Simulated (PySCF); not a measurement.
# Run report: C3H11NSi, excited-state calculation

The run: excited-state calculation of C3H11NSi. Method and program: TDDFT LDA/def2-SVPD, vertical, gas phase, core orbitals frozen in the response (PySCF 2.14.0).

The run did not end well. The geometry comes from this level: GFN2-xTB.

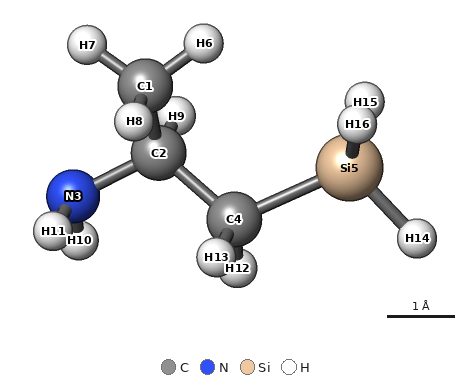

Fig. 1: The structure (ball-and-stick view, seen at a tilt; atoms are numbered from 1 in the order of the input). Bond lengths as drawn: C–C 1.52 to 1.54 Å, C–H 1.09 to 1.10 Å, C–N 1.46 Å, C–Si 1.90 Å, H–N 1.01 to 1.02 Å and H–Si 1.46 to 1.47 Å.

**Input file**
```
{"job": {"kind": "uv", "xc": "LDA", "basis": "def2-SVPD", "nstates": 6, "ntriplets": 2, "tda": false, "scf": {"diis": false, "max_cycle": 68}}, "charge": 0, "multiplicity": 1}
C     -1.448103     0.691738     0.479741
C     -0.587630    -0.382563    -0.176100
N     -1.332450    -1.634279    -0.155688
C      0.791899    -0.490222     0.491981
Si     1.868541     1.071966     0.379324
H     -1.017751     1.676937     0.323801
H     -2.446064     0.667931     0.049852
H     -1.528167     0.510336     1.549933
H     -0.447148    -0.126669    -1.233563
H     -0.802900    -2.374299    -0.604214
H     -1.508083    -1.917784     0.803467
H      1.331306    -1.320327     0.025677
H      0.650759    -0.767792     1.540457
H      3.251543     0.712874     0.704333
H      1.808532     1.603306    -0.983951
H      1.408117     2.087789     1.328506
```

The first line tells a small driver script what to run in PySCF; the rest is the geometry in Å.

Command:
```bash
OMP_NUM_THREADS=1 python <driver script> task.json out
```

**Log**
```
final grid: 115640 points
cycle   1  E = -462.1015423993  dE =  1.006e-01  |g| = 6.245e-01  |ddm| = 5.409e+00
cycle   2  E = -461.8696887236  dE =  2.319e-01  |g| = 1.124e+00  |ddm| = 7.135e+00
cycle   3  E = -461.2703642954  dE =  5.993e-01  |g| = 1.951e+00  |ddm| = 8.519e+00
cycle   4  E = -455.8167948395  dE =  5.454e+00  |g| = 4.145e+00  |ddm| = 6.665e+01
cycle   5  E = -434.6521663315  dE =  2.116e+01  |g| = 8.072e+00  |ddm| = 6.830e+01
cycle   6  E = -346.3957353777  dE =  8.826e+01  |g| = 9.135e+00  |ddm| = 1.629e+02
cycle   7  E = -258.6424881453  dE =  8.775e+01  |g| = 1.597e+01  |ddm| = 2.567e+02
cycle   8  E = -278.9957780970  dE = -2.035e+01  |g| = 9.811e+00  |ddm| = 2.698e+02
cycle   9  E = -239.4366007639  dE =  3.956e+01  |g| = 1.575e+01  |ddm| = 3.090e+02
cycle  10  E = -280.5851854935  dE = -4.115e+01  |g| = 1.015e+01  |ddm| = 3.080e+02
[... 48 cycles left out ...]
cycle  59  E = -239.4458834653  dE =  4.303e+01  |g| = 1.565e+01  |ddm| = 3.122e+02
cycle  60  E = -282.4714492515  dE = -4.303e+01  |g| = 1.049e+01  |ddm| = 3.122e+02
cycle  61  E = -239.4458848180  dE =  4.303e+01  |g| = 1.565e+01  |ddm| = 3.122e+02
cycle  62  E = -282.4714665054  dE = -4.303e+01  |g| = 1.049e+01  |ddm| = 3.122e+02
cycle  63  E = -239.4458857217  dE =  4.303e+01  |g| = 1.565e+01  |ddm| = 3.122e+02
cycle  64  E = -282.4714780334  dE = -4.303e+01  |g| = 1.049e+01  |ddm| = 3.122e+02
cycle  65  E = -239.4458863256  dE =  4.303e+01  |g| = 1.565e+01  |ddm| = 3.122e+02
cycle  66  E = -282.4714857358  dE = -4.303e+01  |g| = 1.049e+01  |ddm| = 3.122e+02
cycle  67  E = -239.4458867290  dE =  4.303e+01  |g| = 1.565e+01  |ddm| = 3.122e+02
cycle  68  E = -282.4714908818  dE = -4.303e+01  |g| = 1.049e+01  |ddm| = 3.122e+02
SCF not converged, last energy = -282.4714908818
```

**What the run reported**

```json
{"quantity": "outcome", "value": "not converged"}
{"quantity": "total energy", "value": "−282.471491 hartree"}
{"quantity": "HOMO", "value": "−60.22 eV"}
{"quantity": "LUMO", "value": "−59.48 eV"}
{"quantity": "dipole moment", "value": "410.33 D"}
{"quantity": "hardware", "value": "1 CPU thread, shared host"}
{"quantity": "wall time", "value": "78 s"}
{"quantity": "peak memory", "value": "0.56 GiB"}
```

**Diagnosis**

Some settings of this run were drawn to be unusual or wrong. The run did not converge. At least one of its steps failed, so the values that rest on that step are not results.

Hardware used: one thread of Arm Neoverse V1. The machine was shared with other jobs.
